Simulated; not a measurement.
# A vibronic line shape

A model of a colour centre with displaced harmonic modes; the modes are chosen for illustration and stand for no material. The left panel shows six vibrations and how strongly an electronic transition excites each, the right one the spectrum that follows at 0 K. The transition without any vibration lies at 3.271 eV (dashed).

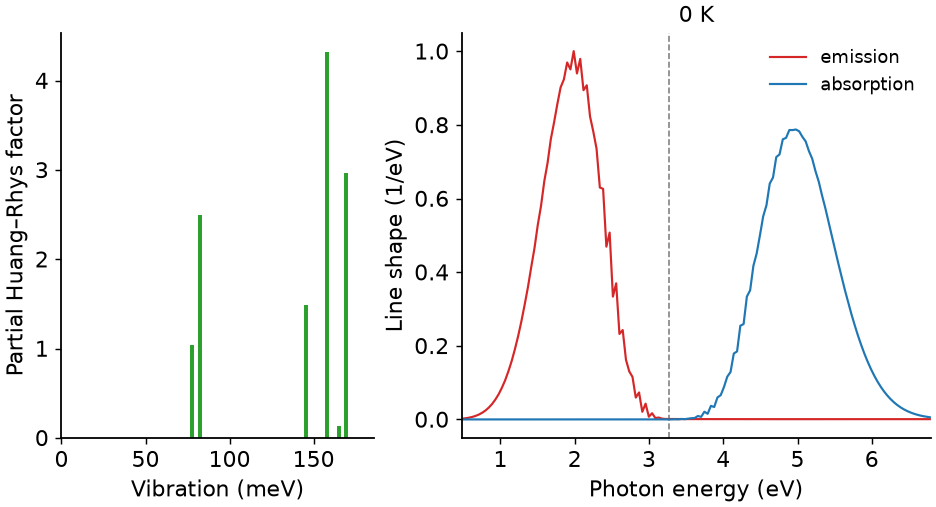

The Huang–Rhys factors add up to 12.45, the mean number of quanta that the transition leaves behind at low temperature. The mode at 157.9 meV carries the largest part of the relaxation energy, which is 1.71 eV in all. At absolute zero the zero-phonon line has a share exp(−12.45) = 3.9 × 10⁻⁶ of the line shape, before the factor of the photon energy that emission and absorption add, so the spectrum is all sideband. Emission peaks at 1.986 eV and absorption at 4.978 eV, on either side of the zero-phonon line.

Unless a measurement is named, the values are calculated.

Cost of the run (sum-sidebands (post-processing)): 0.58 s of wall time on 1 thread of Arm Neoverse N1, shared host.
